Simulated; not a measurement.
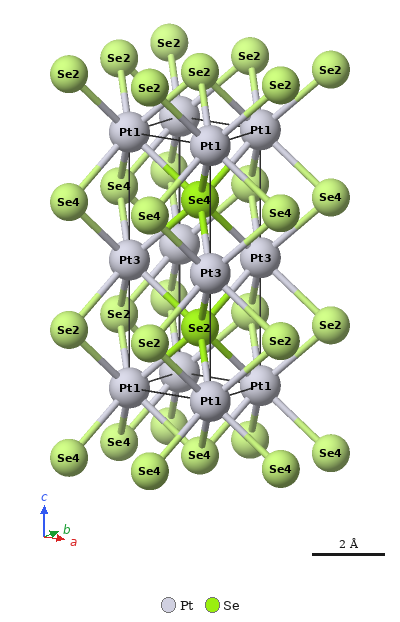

**Figure 1.** The structure as given in the input (ball-and-stick view of the cell of the calculation, seen slightly off an axis; neighbours outside the cell are drawn fainter; atoms are numbered from 1 in the order of the input). An atom can appear more than once, as a periodic image.

# Single-point calculation of PtSe (part 1 of 3)

System: PtSe (P-6m2, 4 atoms in the cell).
Method: DFT LDA+U, spin-orbit coupling, plane waves, PAW, Ueff = 3 eV on Pt atom 1 d; Ueff = 3 eV on Pt atom 3 d.

The structure was built on a prototype by a generator; it need not be a known phase. It belongs to a series of runs on one base structure; here: canted directions held. Figures and captions count atoms from 1; the log counts them from 0 in places.

**Input file**
```yaml
crystal:
  lattice:
    - [3.70187033, 0.0, 0.0]
    - [-1.85093516, 3.20591375, 0.0]
    - [0.0, 0.0, 7.22568406]
  atoms:
    - { symbol: Pt, position: [0.0, 0.0, 0.0], spin: 2.0, spin_axis: [0.0, 0.0, 1.0] }
    - { symbol: Se, position: [0.6666666667, 0.3333333333, 0.25] }
    - { symbol: Pt, position: [0.0, 0.0, 0.5], spin: 2.0, spin_axis: [0.5, 0.0, -0.866025] }
    - { symbol: Se, position: [0.6666666667, 0.3333333333, 0.75] }
basis:
  ecutwfc: 420
  ecutrho_ratio: 4
kpoints:
  mp_grid: { grid: [6, 6, 3] }
hamiltonian:
  xc: lda
  hubbard:
    sites:
      - { site: 0, l: d, u_eff: 3.0, starting_ns: [{ occupation_matrix: s0 }] }
      - { site: 2, l: d, u_eff: 3.0, starting_ns: [{ occupation_matrix: s2 }] }
    occupation_matrices:
      s0:
        spinor_matrix:
          - [[0.97, 0.0], [0.0, 0.0], [0.0, 0.0], [0.0, 0.0], [0.0, 0.0], [0.0, 0.0], [0.0, 0.0], [0.0, 0.0], [0.0, 0.0], [0.0, 0.0]]
          - [[0.0, 0.0], [0.97, 0.0], [0.0, 0.0], [0.0, 0.0], [0.0, 0.0], [0.0, 0.0], [0.0, 0.0], [0.0, 0.0], [0.0, 0.0], [0.0, 0.0]]
          - [[0.0, 0.0], [0.0, 0.0], [0.97, 0.0], [0.0, 0.0], [0.0, 0.0], [0.0, 0.0], [0.0, 0.0], [0.0, 0.0], [0.0, 0.0], [0.0, 0.0]]
          - [[0.0, 0.0], [0.0, 0.0], [0.0, 0.0], [0.97, 0.0], [0.0, 0.0], [0.0, 0.0], [0.0, 0.0], [0.0, 0.0], [0.0, 0.0], [0.0, 0.0]]
          - [[0.0, 0.0], [0.0, 0.0], [0.0, 0.0], [0.0, 0.0], [0.97, 0.0], [0.0, 0.0], [0.0, 0.0], [0.0, 0.0], [0.0, 0.0], [0.0, 0.0]]
          - [[0.0, 0.0], [0.0, 0.0], [0.0, 0.0], [0.0, 0.0], [0.0, 0.0], [0.97, 0.0], [0.0, 0.0], [0.0, 0.0], [0.0, 0.0], [0.0, 0.0]]
          - [[0.0, 0.0], [0.0, 0.0], [0.0, 0.0], [0.0, 0.0], [0.0, 0.0], [0.0, 0.0], [0.02, 0.0], [0.0, 0.0], [0.0, 0.0], [0.0, 0.0]]
          - [[0.0, 0.0], [0.0, 0.0], [0.0, 0.0], [0.0, 0.0], [0.0, 0.0], [0.0, 0.0], [0.0, 0.0], [0.02, 0.0], [0.0, 0.0], [0.0, 0.0]]
          - [[0.0, 0.0], [0.0, 0.0], [0.0, 0.0], [0.0, 0.0], [0.0, 0.0], [0.0, 0.0], [0.0, 0.0], [0.0, 0.0], [0.97, 0.0], [0.0, 0.0]]
          - [[0.0, 0.0], [0.0, 0.0], [0.0, 0.0], [0.0, 0.0], [0.0, 0.0], [0.0, 0.0], [0.0, 0.0], [0.0, 0.0], [0.0, 0.0], [0.97, 0.0]]
      s2:
        spinor_matrix:
          - [[0.97, 0.0], [0.0, 0.0], [0.0, 0.0], [0.0, 0.0], [0.0, 0.0], [0.0, 0.0], [0.0, 0.0], [0.0, 0.0], [0.0, 0.0], [0.0, 0.0]]
          - [[0.0, 0.0], [0.08364, 0.0], [0.0, 0.0], [0.0, 0.0], [0.0, 0.0], [0.0, 0.0], [0.2375, 0.0], [0.0, 0.0], [0.0, 0.0], [0.0, 0.0]]
          - [[0.0, 0.0], [0.0, 0.0], [0.08364, 0.0], [0.0, 0.0], [0.0, 0.0], [0.0, 0.0], [0.0, 0.0], [0.2375, 0.0], [0.0, 0.0], [0.0, 0.0]]
          - [[0.0, 0.0], [0.0, 0.0], [0.0, 0.0], [0.97, 0.0], [0.0, 0.0], [0.0, 0.0], [0.0, 0.0], [0.0, 0.0], [0.0, 0.0], [0.0, 0.0]]
          - [[0.0, 0.0], [0.0, 0.0], [0.0, 0.0], [0.0, 0.0], [0.97, 0.0], [0.0, 0.0], [0.0, 0.0], [0.0, 0.0], [0.0, 0.0], [0.0, 0.0]]
          - [[0.0, 0.0], [0.0, 0.0], [0.0, 0.0], [0.0, 0.0], [0.0, 0.0], [0.97, 0.0], [0.0, 0.0], [0.0, 0.0], [0.0, 0.0], [0.0, 0.0]]
          - [[0.0, 0.0], [0.2375, 0.0], [0.0, 0.0], [0.0, 0.0], [0.0, 0.0], [0.0, 0.0], [0.90636, 0.0], [0.0, 0.0], [0.0, 0.0], [0.0, 0.0]]
          - [[0.0, 0.0], [0.0, 0.0], [0.2375, 0.0], [0.0, 0.0], [0.0, 0.0], [0.0, 0.0], [0.0, 0.0], [0.90636, 0.0], [0.0, 0.0], [0.0, 0.0]]
          - [[0.0, 0.0], [0.0, 0.0], [0.0, 0.0], [0.0, 0.0], [0.0, 0.0], [0.0, 0.0], [0.0, 0.0], [0.0, 0.0], [0.97, 0.0], [0.0, 0.0]]
          - [[0.0, 0.0], [0.0, 0.0], [0.0, 0.0], [0.0, 0.0], [0.0, 0.0], [0.0, 0.0], [0.0, 0.0], [0.0, 0.0], [0.0, 0.0], [0.97, 0.0]]
    ns_hold: { iters: 8 }
scf:
  occupations: { method: gaussian, width: 0.05 }
  lower_state_search: "off"
  max_iter: 150
output:
  forces: true
  stress: true
  eigenvalues: true
  populations: true
  hubbard: { sites: [{ site: 0, l: d }, { site: 2, l: d }] }
  write_density: true
  write_potential: true
  elf: true
  volumetric_format: npy
magnetization:
  noncollinear: true
  spin_orbit: true
  spin_locking: { lock_directions: true }
```

Launch command:
```bash
dft run input.yaml --threads 2 --pin off --max-ram 3072MiB --backend cpu --events-out ev --progress --plain --runs-dir out
```

**Log**
```
Warning: output.stress: scf.convergence.dr2_threshold = 1e-7 eV (the SCF's general default) is looser than the 4e-10 eV advised for a printed stress (1e-10 eV for each atom of the cell: 4). What an SCF threshold leaves in a stress goes as its square root, and in the free energy as the threshold itself, and one threshold admits the most on a small cell: of the crystals measured, under no hybrid functional and no lock of the moments, on runs that ended without the residual-converged pass, on stresses that held no estimate of that error, the worst erred by over 100 MPa in a component at 1e-7 eV an atom and by under 5 at 1e-10. Set scf.convergence.dr2_threshold to 4e-10 eV or tighter. The threshold is an SCF's pass mark: one that does not reach it within its budget of iterations ends unconverged, or closes short of it on a stop that the run arms, and scf.convergence.dr2_threshold's page says what that costs each kind of run
Warning: output.stress: the lock of the moments that magnetization.spin_locking holds to the close lets an SCF meet its threshold on dr2 anywhere within the lock's freeze window, and the stress can move with the moments there: no threshold on dr2 bounds that. The window is the square root of the freeze energy over magnetization.spin_locking.lambda. Set magnetization.spin_locking.freeze_energy_tol to 1e-7 of magnetization.spin_locking.lambda or tighter (1e-7 eV at magnetization.spin_locking.lambda's default), and hold the SCF's own gates tight with it: the threshold on dr2 and, on a non-collinear run, whose gate on the magnetisation can be let go, scf.convergence.magnetization_residual_energy_tol, under 2e-7 eV over the cell's volume in cubic angstroms (a run under these bars is not thereby shown to hold its stress)
Pt: projections on atomic orbitals take those of the free atom [Kr 4d10 4f14] 5s2 5p6 5d9 6s1, of charge +0.00 (hamiltonian.pseudopotentials.projection_atoms); the dataset's partial waves leave at most 4.2e-6 of an orbital's norm unspanned inside its sphere
Se: projections on atomic orbitals take those of the free atom [Ar] 3d10 4s2 4p4, of charge +0.00 (hamiltonian.pseudopotentials.projection_atoms); the dataset's partial waves leave at most 1.8e-9 of an orbital's norm unspanned inside its sphere
Engine: dft, x86_64-unknown-linux-gnu
Pseudopotentials: kind: paw_fr
Pseudopotential: Pt, paw_fr, valence charge 18, recommended cutoff 420 eV (normal), Pt.paw#standard-fr
Pseudopotential: Se, paw_fr, valence charge 16, recommended cutoff 420 eV (normal), Se.paw#standard-fr
Functional definition: SPW92
  exchange = slater_x
  correlation = pw_c
Crystal: 4 atoms, lattice volume = 85.754 Å³
Basis set: ecut = 420 eV, 1693 PW (Γ)
Bands: 82, of which v1, the nominal top of the filled ones, is band 68 counted from 1 (67 counted from 0)
Symmetry: 1 space group operations + 1 with time reversal
Magnetic group: BNS 5.15 (UNI 22), of the structure as read, at distance tolerance 4.4e-5 Å
k-points: 63 of 108 (time reversal used)
Projection manifold: j_resolved (fully-relativistic pseudo-atomic orbitals)
Non-local potential: Pt, projectors of the file, l = 0: 3, l = 1: 4, l = 2: 4, l = 3: 2
Non-local potential: Se, projectors of the file, l = 0: 2, l = 1: 4, l = 2: 6, l = 3: 2
PAW form: soft (Blöchl's): semilocal exchange-correlation on the pseudo side does not see the compensation charge
PAW frozen core: Pt, regenerated for the run's functional, and the local potential with it (the file was generated under x = pbe(κ = 0.804, μ = 0.2195149727645171), c = pbe(β = 0.06672455060314922))
PAW frozen core: Se, regenerated for the run's functional, and the local potential with it (the file was generated under x = pbe(κ = 0.804, μ = 0.2195149727645171), c = pbe(β = 0.06672455060314922))
PAW one-centre angular grid: Pt, 590 points (default); XC on 64 Gauss nodes
PAW one-centre angular grid: Se, 590 points (default); XC on 64 Gauss nodes
Initial density: superposition of atomic densities (chi_scale 0.1, normalization cell)
Starting moments: Σ|m| = 4 μB on 2 of 4 sites
Initial wavefunctions: pseudopotential atomic-orbital guess
Functional: x = slater, c = lda
```

The run behind this (4 atoms in its input) took 2.1 min (wall time) on 2 threads of Intel Xeon 6975P-C (Granite Rapids), with a peak memory of 1.5 GiB. The host was shared with other jobs. The program was a development build.
